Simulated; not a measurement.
# How the lattice of CdF₂ takes up heat

A single layer of CdF₂ with a hexagonal cell, 1.9 Å from its lowest to its highest nuclei, a = 3.440 Å in the plane. The phonons behind the curve were computed with LDA by density-functional perturbation theory on 6 × 6 × 1 wavevectors (a plane-wave cutoff of 420 eV and 12 × 12 × 1 k-points).

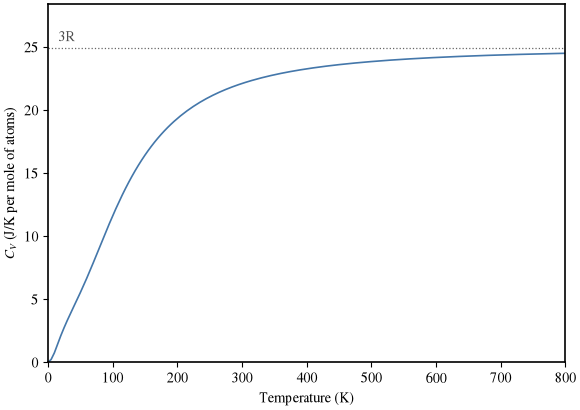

At 300 K the heat capacity is 22.1 J/K per mole of atoms, 89 % of the classical 3R = 24.9. It passes half of the classical value at 108 K. The highest phonon frequency is 396 cm⁻¹, which corresponds to 570 K: far below that temperature the stiffest modes are hardly excited. The calculation is harmonic and at constant volume, so a measured heat capacity at constant pressure lies somewhat higher at high temperature.

Measured cost: 11 min on 4 threads of Arm Neoverse V1, shared host (DFPT phonons, LDA, CdF2, 3 atoms, k-mesh 12×12×1, cutoff 420 eV, q-mesh 6×6×1).
